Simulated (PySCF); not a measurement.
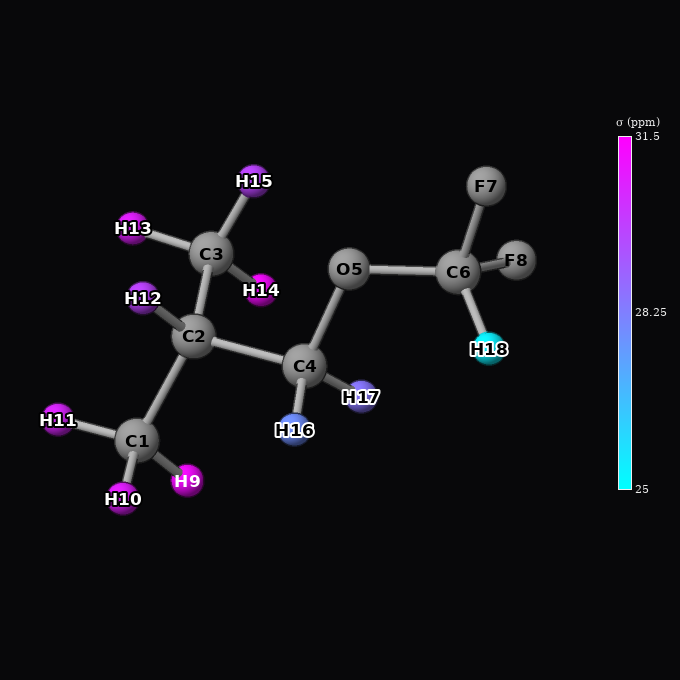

Atoms are coloured by their isotropic NMR shieldings (H only, the others grey). Geometry: an image of a reaction path computed with GFN2-xTB, not a minimum. Properties computed with GIAO PBE0/pcSseg-1 NMR shielding, non-relativistic, gas phase (PySCF 2.14.0).

List the isotropic NMR shieldings of the H atoms.

```
atom  σ (ppm)
  H9    31.17
 H10    30.72
 H11    30.51
 H12    29.79
 H13    30.70
 H14    31.24
 H15    29.76
 H16    27.87
 H17    28.47
 H18    25.36
```

Run time: the PBE0/pcSseg-1 NMR shielding run behind this (18 atoms in its input) took 26 s (wall time) on one thread of Arm Neoverse V1, with a peak memory of 0.9 GiB. The host was shared, so the time is rough.
